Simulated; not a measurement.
## Molecular dynamics, with input and output: C51H30N2 (part 3 of 3)

Continued. System: C51H30N2. Method: RKS revPBE-d3bjatm/def2-SVP. The geometry comes from this level: PBE-D4/def2-SVP.

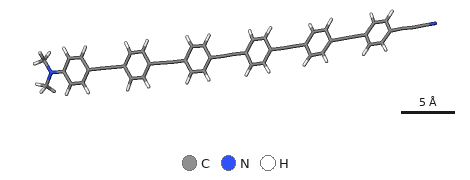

*The geometry at step 10 of the log (stick view, seen at a tilt).*

## Trajectory as extended XYZ, continued
```
83
Properties=species:S:1:pos:R:3:forces:R:3 step=7 time_fs=3.5 energy=-56298.07342 temperature=192.4
C    19.6788   -0.8162   -0.6012    1.7228  -0.2977   0.3698
N    18.9072    0.3805   -0.6727   -1.2269   1.0019   0.0647
C    19.5745    1.6577   -0.7497    0.2783   0.8668  -0.7607
C    17.5091    0.3321   -0.5914    1.5576  -0.8402  -0.0312
C    16.7511    1.5039   -0.5980   -0.6225   1.4882  -0.3845
C    15.3638    1.4412   -0.5703   -1.3886   0.3583   0.0655
C    14.6597    0.1829   -0.5007    0.7804   1.3759   0.0096
C    13.2602    0.1481   -0.4344   -2.1332  -0.2145  -0.0102
C    12.0079    0.1052   -0.3934    1.7520   0.0709  -0.0224
C    10.5979    0.0581   -0.3351    0.0255  -0.9611  -0.0558
C     9.8961   -1.2013   -0.3454    0.9847  -0.9750  -0.0545
C     8.5181   -1.2411   -0.2860   -0.2687   0.7069   0.0849
C     7.7528   -0.0342   -0.2120   -0.1492   0.2744  -0.1030
C     6.3384   -0.0919   -0.1548   -0.1028  -0.0268   0.0578
C     5.1065   -0.1492   -0.0985   -0.4959   0.1697  -0.1380
C     3.6747   -0.1650   -0.0724    0.6111   1.8796   0.4882
C     2.9761   -1.3638   -0.1821   -1.3912  -1.2585  -0.3230
C     1.5698   -1.3968   -0.1216    0.7166   0.3128  -0.0182
C     0.8243   -0.2147    0.0453    0.5829  -0.0085  -0.1291
C    -0.5696   -0.2351    0.0836   -0.4439   0.0127   0.0461
C    -1.7938   -0.2057    0.1220   -2.3832  -0.0399   0.1546
C    -3.2643   -0.2203    0.1721    2.2420  -0.3061  -0.0990
C    -3.9799    0.9662    0.4406    0.0301   0.0566   0.3989
C    -5.3579    0.9751    0.4864   -0.0824  -1.9752  -0.4192
C    -6.1019   -0.2288    0.2469    0.6342  -0.2336  -0.3267
C    -7.5184   -0.2420    0.2833    1.2961   0.1525   0.0175
C    -8.7377   -0.2118    0.3279   -0.8041  -0.0110  -0.0001
C   -10.1423   -0.1943    0.3498   -0.6740  -0.1821   0.0793
C   -10.8967   -1.3325   -0.0478    0.6347   0.5073  -0.1855
C   -12.2687   -1.2706   -0.0145   -2.3357  -1.9109  -0.6294
C   -13.0165   -0.1557    0.4430    0.7443   0.9561   0.0357
C   -14.4374   -0.1140    0.4582    2.3069  -0.2548  -0.0665
C   -15.6482   -0.0736    0.4792   -2.3490   0.0988   0.0786
C   -17.0753   -0.0396    0.5106    1.0649  -0.0834  -0.2551
C   -17.8226   -1.0895   -0.0271   -1.2101  -0.9155  -0.2967
C   -19.2303   -1.0654   -0.0040    0.6175  -0.2169  -0.0883
C   -19.9156    0.0093    0.5647   -0.2413   0.7955   0.2535
C   -21.3324    0.0745    0.5747    0.5799  -0.2690   0.1252
C   -22.5612    0.0563    0.6149   -0.8650   0.2180   0.0201
C   -23.9333    0.1151    0.6503   -1.2635  -0.0813  -0.0801
N   -25.1295    0.1474    0.6591    1.3624  -0.0054   0.0332
C   -19.1400    1.0668    1.0963   -1.2742   1.1326   0.4612
C   -17.7739    1.0510    1.0433    0.5294   0.6309   0.4048
C   -12.2568    0.9929    0.8393    0.1129   0.2002  -0.2172
C   -10.8492    0.9568    0.7804   -0.3558  -0.1191   0.5670
C    -5.3864   -1.4320   -0.0545    1.8385   1.6338   0.8123
C    -3.9479   -1.4342   -0.0387   -2.2598   0.0794  -0.5258
C     1.5116    1.0116    0.1364    1.4929   0.7600   0.3818
C     2.9203    1.0791    0.1199   -0.2597  -1.5148  -0.5186
C     8.4261    1.2318   -0.2201   -0.1781  -0.3960   0.2093
C     9.8238    1.2314   -0.2688    0.1143   2.8254  -0.0105
C    15.4677   -0.9672   -0.4775   -1.2276  -1.9214   0.2937
C    16.8368   -0.9226   -0.5102    1.5767  -0.4768  -0.1201
H    20.7794   -0.5313   -0.6104   -0.8064  -0.1540   0.2181
H    19.5002   -1.3474    0.3941    0.0680  -0.1171  -1.0723
H    19.6036   -1.4333   -1.5374   -0.4331  -0.3166   0.6062
H    19.4476    2.3612    0.0990   -0.3629  -0.2467   0.4085
H    20.6455    1.4522   -0.7926    0.5052   0.0450  -0.1198
H    19.3299    2.2991   -1.6601   -0.0342  -0.7201   0.3737
H    17.1950    2.5164   -0.7207    0.0252  -0.5380   0.1933
H    14.7398    2.3878   -0.6030    0.6521  -0.8224   0.0357
H    10.4224   -2.2177   -0.3966   -0.2119   1.4276   0.0467
H     8.0162   -2.2044   -0.2817   -0.3452  -0.3220  -0.0123
H     3.4569   -2.3327   -0.3862    0.3932   0.2088   0.1679
H     1.0186   -2.3206   -0.2207   -0.1686  -0.6808  -0.0647
H    -3.4452    1.8611    0.7413    0.3810   0.4488  -0.1686
H    -5.9013    1.8436    0.7164   -0.8699   1.6539   0.4312
H   -10.3484   -2.1890   -0.4375   -0.0362  -0.4177  -0.0597
H   -12.9154   -2.1468   -0.3813    1.0023   0.8434   0.4392
H   -17.3297   -1.9560   -0.4613    0.2893  -0.2730  -0.1625
H   -19.8658   -1.8438   -0.4009    0.0409  -0.7678  -0.4169
H   -19.6350    1.9577    1.5472    0.0579  -0.4416  -0.2279
H   -17.2363    1.9140    1.4268    0.3588   0.2491   0.1928
H   -12.8047    1.9227    1.1094    0.3260  -0.3588   0.1424
H   -10.2097    1.7326    1.2036   -0.1642   0.6651  -0.1194
H    -5.9621   -2.3137   -0.1867   -0.5464  -1.3022  -0.3390
H    -3.4305   -2.3591   -0.2902    0.3351  -0.2060   0.0714
H     0.9615    1.9396    0.2904   -0.3190   0.2437  -0.0581
H     3.4462    2.0415    0.1742    0.0407  -0.0478   0.1001
H     7.8516    2.1952   -0.1446    0.3638  -0.7629  -0.1143
H    10.3091    2.2921   -0.2627   -0.3640  -1.8199  -0.0152
H    14.9672   -1.9749   -0.3933    0.3114   0.7572  -0.1261
H    17.4550   -1.8644   -0.4999   -0.6922   0.7032   0.0060
83
Properties=species:S:1:pos:R:3:forces:R:3 step=10 time_fs=5.0 energy=-56297.89513 temperature=170.4
C    19.6786   -0.8101   -0.5894    1.5306  -0.1605  -0.0046
N    18.9038    0.3812   -0.6802   -1.4209   0.9870   0.1274
C    19.5737    1.6538   -0.7540    0.8473   0.7148  -0.4447
C    17.5038    0.3300   -0.5838    1.8528  -0.7844  -0.1031
C    16.7588    1.5058   -0.5871   -1.2936   1.0087  -0.4266
C    15.3657    1.4386   -0.5718   -0.7627  -0.3923   0.0982
C    14.6621    0.1768   -0.5079    0.7402   1.5906   0.0683
C    13.2611    0.1482   -0.4341   -2.0594  -0.2442  -0.0718
C    12.0083    0.1077   -0.3983    1.7357   0.0571   0.0063
C    10.5984    0.0580   -0.3389   -0.0860  -1.0438  -0.0649
C     9.8941   -1.2065   -0.3515    0.7344  -0.3335  -0.0486
C     8.5179   -1.2377   -0.2903   -0.3716   0.7590   0.1232
C     7.7544   -0.0259   -0.2120   -0.1630   0.2566  -0.1480
C     6.3438   -0.0919   -0.1520   -0.6252  -0.0447   0.0968
C     5.1080   -0.1587   -0.0917   -0.1996   0.2856  -0.1992
C     3.6741   -0.1652   -0.0741    0.6878   2.2255   0.5865
C     2.9779   -1.3594   -0.1845   -1.7509  -1.3297  -0.3570
C     1.5690   -1.3944   -0.1156    0.6103  -0.3532  -0.1436
C     0.8234   -0.2199    0.0462    0.6324   0.0531  -0.1234
C    -0.5637   -0.2394    0.0841   -0.9723   0.0166   0.0567
C    -1.7894   -0.1946    0.1192   -2.4537  -0.0841   0.1825
C    -3.2688   -0.2156    0.1706    2.5326  -0.2898  -0.0653
C    -3.9882    0.9695    0.4385    0.4948   0.6658   0.7202
C    -5.3630    0.9729    0.4829   -1.2153  -0.2209   0.0733
C    -6.1051   -0.2298    0.2425    0.5986  -0.3222  -0.4275
C    -7.5206   -0.2516    0.2783    1.1044   0.2160   0.0456
C    -8.7410   -0.2105    0.3313   -0.2518  -0.0486  -0.0354
C   -10.1370   -0.1977    0.3459   -0.9380  -0.1609   0.1394
C   -10.8866   -1.3363   -0.0458    0.6670   0.2142  -0.4295
C   -12.2580   -1.2658   -0.0127   -2.3444  -1.7879  -0.4921
C   -13.0182   -0.1595    0.4514    1.0094   1.1161  -0.0388
C   -14.4365   -0.1148    0.4584    1.7142  -0.2907  -0.0434
C   -15.6523   -0.0706    0.4806   -1.6331   0.0813   0.0712
C   -17.0748   -0.0370    0.5144    1.1853  -0.1027  -0.3666
C   -17.8208   -1.0798   -0.0225   -1.1400  -1.7460  -0.6628
C   -19.2293   -1.0605   -0.0009    0.2794  -0.7930  -0.3621
C   -19.9152    0.0044    0.5691   -0.3381   1.0513   0.3323
C   -21.3309    0.0827    0.5730    0.3702  -0.3943   0.1812
C   -22.5610    0.0427    0.6201   -0.8296   0.3168   0.0263
C   -23.9354    0.1118    0.6614   -1.2370  -0.1424  -0.1331
N   -25.1327    0.1425    0.6648    1.4758   0.0105   0.0591
C   -19.1370    1.0584    1.0976   -1.2726   0.9592   0.3230
C   -17.7765    1.0498    1.0308    0.6594   1.0534   0.6726
C   -12.2616    0.9963    0.8403    0.5184  -0.1487  -0.4239
C   -10.8465    0.9505    0.7715   -0.2409   0.4240   1.0414
C    -5.3879   -1.4308   -0.0654    1.1939   0.3118   0.8266
C    -3.9422   -1.4372   -0.0274   -2.2953  -0.2037  -0.8338
C     1.5018    1.0075    0.1269    1.6244   1.3383   0.5427
C     2.9128    1.0893    0.1214   -0.1150  -1.5927  -0.6089
C     8.4192    1.2463   -0.2259    0.3837  -1.1679   0.2527
C     9.8224    1.2314   -0.2702   -0.4374   2.1333  -0.0287
C    15.4702   -0.9702   -0.4819   -1.1691  -1.7120   0.3221
C    16.8363   -0.9268   -0.5068    1.4397   0.1065  -0.1451
H    20.7602   -0.5155   -0.5742   -0.3616  -0.0503   0.2332
H    19.4897   -1.3217    0.3954   -0.0167  -0.4278  -0.7534
H    19.6484   -1.4156   -1.5383   -0.5275  -0.3900   0.6822
H    19.4711    2.3673    0.0938   -0.3880  -0.3516   0.4195
H    20.6503    1.4244   -0.8040    0.1788   0.1919  -0.1034
H    19.3454    2.2982   -1.6465   -0.1796  -0.5301  -0.0115
H    17.1858    2.5052   -0.7300    0.2993  -0.0808   0.1895
H    14.7583    2.3599   -0.6116    0.1508  -0.0777   0.0196
H    10.3845   -2.2166   -0.4071    0.2072   0.9699   0.0301
H     8.0184   -2.2053   -0.2807   -0.3520  -0.2023  -0.0210
H     3.4366   -2.3286   -0.4140    0.5579   0.1035   0.1946
H     1.0090   -2.3314   -0.2196    0.1454  -0.1969  -0.0048
H    -3.4551    1.8770    0.7860    0.0494  -0.1925  -0.4802
H    -5.9322    1.8840    0.7380    0.1690  -0.0758  -0.0347
H   -10.3311   -2.1940   -0.4519   -0.2521  -0.1595   0.0892
H   -12.9064   -2.1241   -0.3762    0.8580   0.5095   0.3073
H   -17.3257   -1.9621   -0.4640    0.0577   0.1816   0.0696
H   -19.8929   -1.8395   -0.3942    0.4843  -0.4423  -0.2754
H   -19.6168    1.9421    1.5446   -0.1864  -0.0895  -0.0560
H   -17.2527    1.9300    1.4055    0.3537   0.1134   0.1478
H   -12.8093    1.9253    1.0765    0.2343  -0.1238   0.3033
H   -10.1806    1.7071    1.2366   -0.5886   0.3669  -0.4330
H    -5.9955   -2.3457   -0.1800    0.3505  -0.0044  -0.1931
H    -3.4132   -2.3674   -0.2913    0.1062   0.1613   0.2122
H     0.9437    1.9420    0.2871   -0.1576  -0.0663  -0.1371
H     3.4363    2.0644    0.1707   -0.0989  -0.3526   0.0967
H     7.8671    2.2016   -0.1375    0.0471  -0.3501  -0.1136
H    10.2766    2.2658   -0.2590    0.1655  -1.0268  -0.0215
H    14.9780   -1.9655   -0.3923    0.1073   0.3729  -0.1234
H    17.4567   -1.8433   -0.5027   -0.4198   0.1617   0.0244
83
Properties=species:S:1:pos:R:3:forces:R:3 step=12 time_fs=6.0 energy=-56297.68825 temperature=145.8
C    19.6801   -0.8078   -0.5816    1.1060   0.0843  -0.3587
N    18.8998    0.3829   -0.6846   -1.3710   0.8286   0.1636
C    19.5742    1.6523   -0.7579    1.1836   0.4551   0.0937
C    17.5015    0.3276   -0.5782    1.9415  -0.6182  -0.1602
C    16.7626    1.5071   -0.5800   -1.7002   0.5524  -0.4235
C    15.3657    1.4363   -0.5731   -0.1395  -1.0598   0.1315
C    14.6644    0.1743   -0.5132    0.6072   1.5656   0.1239
C    13.2597    0.1487   -0.4347   -1.6230  -0.2501  -0.1214
C    12.0104    0.1087   -0.4010    1.3325   0.0437   0.0294
C    10.5978    0.0575   -0.3418   -0.1129  -1.0004  -0.0606
C     9.8937   -1.2097   -0.3553    0.3351   0.4434  -0.0235
C     8.5169   -1.2345   -0.2927   -0.4188   0.6715   0.1366
C     7.7551   -0.0201   -0.2116   -0.2021   0.1720  -0.1750
C     6.3461   -0.0925   -0.1494   -0.8506  -0.0403   0.1160
C     5.1087   -0.1641   -0.0867   -0.0776   0.3642  -0.2315
C     3.6743   -0.1630   -0.0742    0.6283   2.1849   0.6154
C     2.9775   -1.3589   -0.1859   -1.7680  -1.1302  -0.3419
C     1.5693   -1.3923   -0.1111    0.4271  -1.0231  -0.2670
C     0.8244   -0.2234    0.0464    0.5367   0.1667  -0.0970
C    -0.5608   -0.2412    0.0843   -1.3830   0.0236   0.0620
C    -1.7895   -0.1869    0.1175   -2.1711  -0.1277   0.1873
C    -3.2691   -0.2126    0.1695    2.5016  -0.2780  -0.0354
C    -3.9928    0.9721    0.4377    0.7298   0.8874   0.8697
C    -5.3664    0.9707    0.4808   -1.7520   0.7868   0.3746
C    -6.1066   -0.2305    0.2397    0.5582  -0.3685  -0.4775
C    -7.5210   -0.2564    0.2753    0.8381   0.2437   0.0682
C    -8.7436   -0.2095    0.3338    0.2559  -0.0742  -0.0699
C   -10.1338   -0.1999    0.3429   -1.0877  -0.1239   0.2050
C   -10.8798   -1.3387   -0.0443    0.5402   0.0571  -0.5876
C   -12.2534   -1.2638   -0.0124   -1.9233  -1.3873  -0.2572
C   -13.0180   -0.1610    0.4572    1.1169   1.1397  -0.1231
C   -14.4340   -0.1156    0.4581    0.9612  -0.2853  -0.0149
C   -15.6567   -0.0681    0.4811   -0.7115   0.0400   0.0544
C   -17.0725   -0.0360    0.5165    1.0162  -0.0629  -0.4114
C   -17.8210   -1.0753   -0.0205   -1.0201  -2.0675  -0.7755
C   -19.2275   -1.0587    0.0016   -0.1090  -1.1669  -0.5759
C   -19.9153    0.0026    0.5717   -0.3408   1.1114   0.3491
C   -21.3292    0.0887    0.5713    0.0479  -0.4801   0.2210
C   -22.5615    0.0342    0.6232   -0.6949   0.3881   0.0234
C   -23.9385    0.1093    0.6683   -0.8611  -0.1903  -0.1673
N   -25.1333    0.1386    0.6690    1.2325   0.0287   0.0747
C   -19.1364    1.0537    1.0999   -1.1119   0.7187   0.1516
C   -17.7779    1.0505    1.0241    0.7306   1.2184   0.8006
C   -12.2645    0.9982    0.8405    0.8838  -0.4813  -0.5404
C   -10.8447    0.9460    0.7675   -0.2285   0.7329   1.3000
C    -5.3865   -1.4296   -0.0719    0.7387  -0.4543   0.8539
C    -3.9403   -1.4392   -0.0208   -2.1306  -0.3393  -1.0101
C     1.4979    1.0051    0.1215    1.5357   1.6578   0.6276
C     2.9077    1.0942    0.1220    0.0692  -1.5268  -0.6414
C     8.4146    1.2535   -0.2291    0.8120  -1.6584   0.2695
C     9.8206    1.2338   -0.2711   -0.9025   1.0112  -0.0577
C    15.4709   -0.9740   -0.4840   -0.9214  -1.3038   0.3033
C    16.8382   -0.9294   -0.5049    0.9802   0.6571  -0.1410
H    20.7412   -0.5047   -0.5512    0.1524   0.0559   0.2480
H    19.4819   -1.3093    0.3871   -0.1061  -0.6843  -0.3358
H    19.6683   -1.4066   -1.5316   -0.5487  -0.4676   0.6116
H    19.4830    2.3658    0.0990   -0.3579  -0.4535   0.2890
H    20.6544    1.4051   -0.8139   -0.0397   0.3052  -0.0807
H    19.3540    2.2898   -1.6336   -0.3180  -0.2113  -0.4512
H    17.1805    2.4959   -0.7332    0.4899   0.2903   0.1620
H    14.7717    2.3365   -0.6176   -0.3345   0.6522  -0.0084
H    10.3604   -2.2029   -0.4140    0.6229   0.2856  -0.0036
H     8.0154   -2.2068   -0.2821   -0.2923  -0.0317  -0.0231
H     3.4296   -2.3237   -0.4298    0.6327  -0.0022   0.1985
H     1.0018   -2.3438   -0.2211    0.4187   0.2689   0.0602
H    -3.4607    1.8857    0.8085   -0.1029  -0.4829  -0.6416
H    -5.9496    1.9158    0.7536    0.7078  -1.0472  -0.3184
H   -10.3221   -2.1967   -0.4626   -0.3588  -0.0234   0.1800
H   -12.8883   -2.1042   -0.3695    0.4807  -0.0073   0.0876
H   -17.3247   -1.9643   -0.4629   -0.0242   0.3420   0.1440
H   -19.9087   -1.8410   -0.3973    0.8242  -0.1379  -0.1186
H   -19.6070    1.9294    1.5406   -0.3994   0.2666   0.1266
H   -17.2610    1.9400    1.3947    0.3383   0.0227   0.1136
H   -12.8087    1.9216    1.0593    0.0885   0.1670   0.4191
H   -10.1690    1.6949    1.2567   -0.7911   0.2059  -0.6161
H    -6.0131   -2.3693   -0.1766    0.8487   0.7363  -0.1332
H    -3.4014   -2.3729   -0.2915   -0.0616   0.4007   0.3031
H     0.9296    1.9423    0.2834   -0.0152  -0.2710  -0.1847
H     3.4303    2.0773    0.1694   -0.1888  -0.5424   0.0926
H     7.8794    2.2008   -0.1308   -0.2350   0.0505  -0.0973
H    10.2571    2.2349   -0.2558    0.6907   0.0336  -0.0145
H    14.9883   -1.9580   -0.3928   -0.1139  -0.0268  -0.1009
H    17.4509   -1.8262   -0.5044   -0.0411  -0.4305   0.0329
```

## Key numbers

```json
{"quantity": "outcome", "value": "finished"}
{"quantity": "mean temperature over the second half", "value": "176 K"}
{"quantity": "trajectory", "value": "12 steps, 6 fs"}
{"quantity": "ensemble", "value": "nvt_langevin"}
{"quantity": "temperature in the input", "value": "300 K"}
{"quantity": "time step", "value": "0.5 fs"}
{"quantity": "potential energy (last step)", "value": "−56297.6884 eV"}
{"quantity": "mean-field energy (last step)", "value": "−56290.5167 eV"}
{"quantity": "dispersion energy (last step)", "value": "−7.1717 eV"}
{"quantity": "SCF solution under orbital rotations (last step)", "value": "stable"}
{"quantity": "largest force (length of the vector) (last step)", "value": "2.517 eV/Å"}
{"quantity": "dipole moment (last step)", "value": "14.63 D"}
{"quantity": "hardware", "value": "4 CPU threads and a GPU, shared host"}
{"quantity": "wall time", "value": "67 s (CPU time 2.5 min)"}
{"quantity": "peak memory", "value": "1.4 GiB"}
```

## Notes

So short a trajectory is not equilibrated. The logged temperature at the start can lie below the typed one, since it is counted over all degrees of freedom. The mean temperature stays far from the 300 K of the thermostat over the second half: the run isn't equilibrated.

Hardware: one NVIDIA H100 GPU, with 4 threads of AMD EPYC 7R13. The machine and GPU were shared, and the program was a development build.
